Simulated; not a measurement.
# CH4AlCl5Si: what the fields show

Input

```
crystal:
  periodic: [false, false, false]
  atoms:
    - {symbol: Al, position_ang: [-1.041668, 0.359141, 0.125542]}
    - {symbol: Cl, position_ang: [0.403753, -1.267594, 1.229230]}
    - {symbol: C, position_ang: [-1.718247, -0.520232, -1.459786]}
    - {symbol: Cl, position_ang: [-2.299930, 1.053646, 1.663583]}
    - {symbol: Si, position_ang: [1.956725, 0.145915, 0.906042]}
    - {symbol: H, position_ang: [0.359323, 1.162573, 0.073513]}
    - {symbol: Cl, position_ang: [1.889627, 1.794853, 2.074681]}
    - {symbol: Cl, position_ang: [3.472096, -0.950418, 1.753889]}
    - {symbol: Cl, position_ang: [2.560962, 0.310360, -1.023260]}
    - {symbol: H, position_ang: [-2.337391, 0.162654, -2.048461]}
    - {symbol: H, position_ang: [-2.340895, -1.379391, -1.196099]}
    - {symbol: H, position_ang: [-0.904455, -0.871607, -2.098876]}
basis:
  gaussian: {orbitals: def2-TZVPP}
hamiltonian: {xc: pbe0, dispersion: d4}
output: {orbitals: {seedname: orbitals}}
```

Run with:

```sh
dft run in.yaml --threads 4 --pin off --events-out ev --progress --plain --max-ram 66560MiB --backend cuda --devices 0, --max-vram 37GiB
```

A transition-state structure; geometry: PBE0-D4/def2-TZVP.

Computed with RKS PBE0-D4/def2-TZVPP.

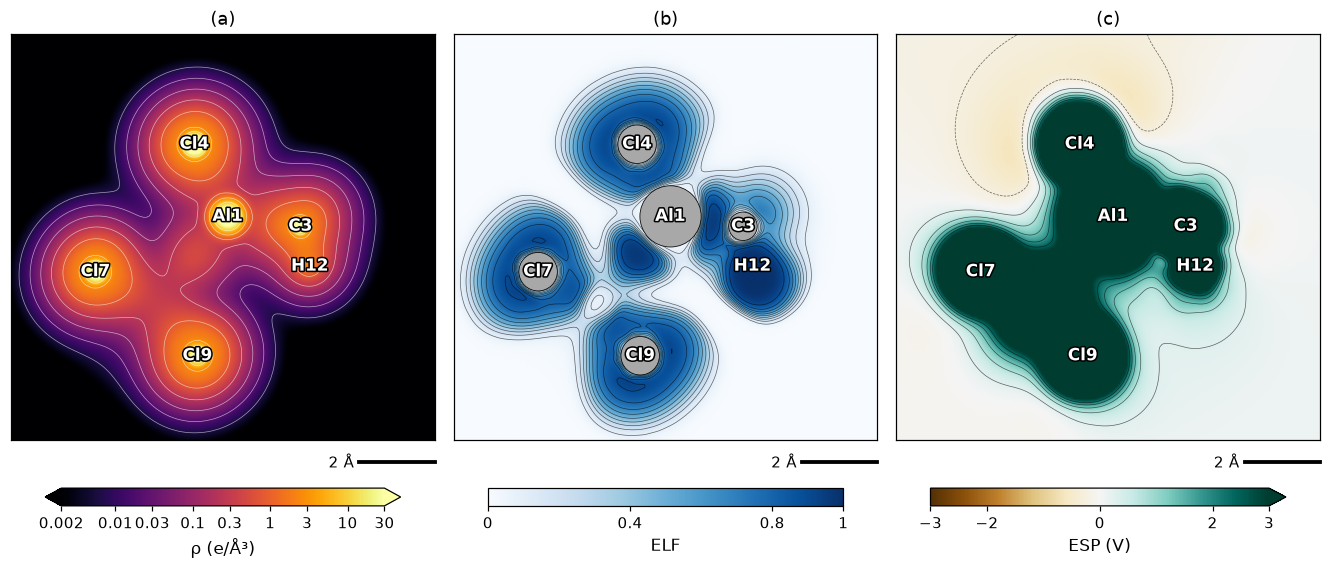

Figure 1. (a) electron density; (b) electron localisation function; (c) electrostatic potential on the plane of atoms C3, Al1 and Cl4. Grey discs cover the atomic cores in the ELF map.

### Describe what can be read from this map.

- The plane passes through Al, C, Cl and H nuclei.
- C–Al (1.94 Å): ρ at the midpoint is about 0.74 e/Å³; the ELF peaks at about 0.95 between the atoms (a shared but strongly polarised pair).
- Al–Cl (2.11 Å): ρ at the midpoint is about 0.73 e/Å³; the ELF peaks at about 0.85 in the valence shell of Cl, 0.9 Å from its nucleus, and is about 0.80 at the midpoint.
- C–H (1.09 Å): the density is about 1.9 e/Å³ at the midpoint; the ELF climbs to about 1 towards the hydrogen, as it does in any bond to H (an ordinary covalent bond to hydrogen).
- The ELF also peaks beside Cl9, Cl7 and Cl4, away from the bonds: lone-pair regions.
- In this plane, outside the dense part of the molecule, the potential is most negative (−0.6 V) near Cl4.

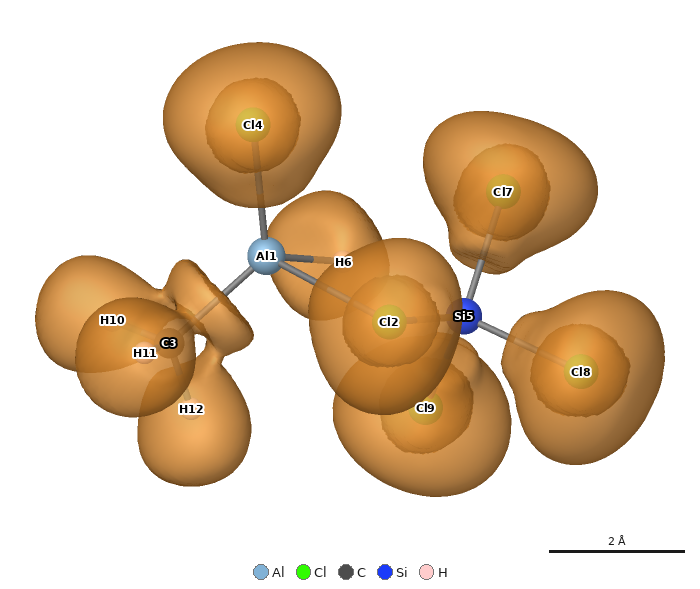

Figure 2. Isosurface of the electron localisation function at 0.75 (orange), seen at a tilt. Core shells and regions of very low density are left out.

### Where are the electrons localised?

The surface consists of one region around a hydrogen nucleus, five regions on Cl in which the atom's valence shell and bonds are merged and one joined region spread over several atoms (C, H), in which their bonds and any lone pairs are merged.


 Si–Cl (2.02 Å): the ELF peaks at about 0.85 between the atoms (a shared but strongly polarised pair).

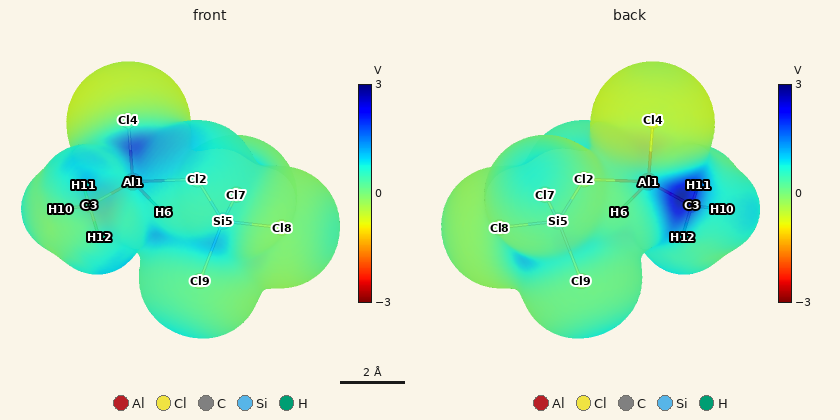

Figure 3. The electrostatic potential painted on the density surface at 0.002 e/bohr³, seen from the front and from behind; red is negative and blue positive.

### Describe the electrostatic potential map.

The most negative region (about −0.6 V, or −14 kcal/mol for a unit charge) lies over Cl4, the most positive (about +2.3 V, or +53 kcal/mol for a unit charge) over Al1. Cl7 shows a σ-hole: about +0.7 V, or +16 kcal/mol for a unit charge at the tip opposite its bond, against about −0.1 V on its flanks. Cl8 shows a σ-hole: about +0.4 V, or +9 kcal/mol for a unit charge at the tip opposite its bond, against about −0.1 V on its flanks. Cl9 shows a σ-hole: about +0.8 V, or +18 kcal/mol for a unit charge at the tip opposite its bond, against about +0.2 V on its flanks.

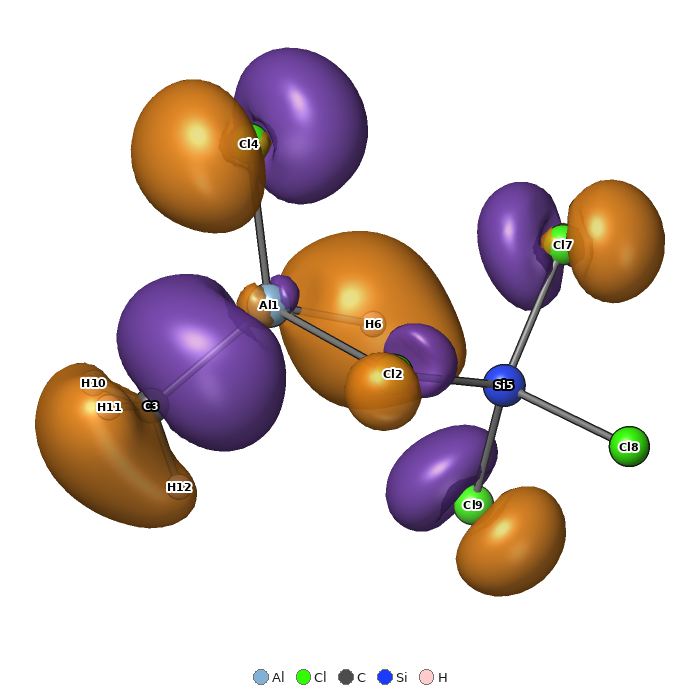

Figure 4. The HOMO at ±0.08 Å⁻³ᐟ² (orange and purple are the two phases), seen across its widest extent.

### What is the character of this orbital?

It lies mainly on C3 (about 25 %), Cl4 (about 20 %), H6 (about 15 %), Al1 (about 15 %), Cl7 (about 5 %) and Cl9 (about 5 %). Its energy is −8.28 eV.

Run time: the PBE0-D4/def2-TZVPP run behind this (12 atoms in its input) took 4.5 s on one NVIDIA H100 GPU, with 4 threads of AMD EPYC 7R13. The host and GPU were shared, so the time is rough. The program was a development build.
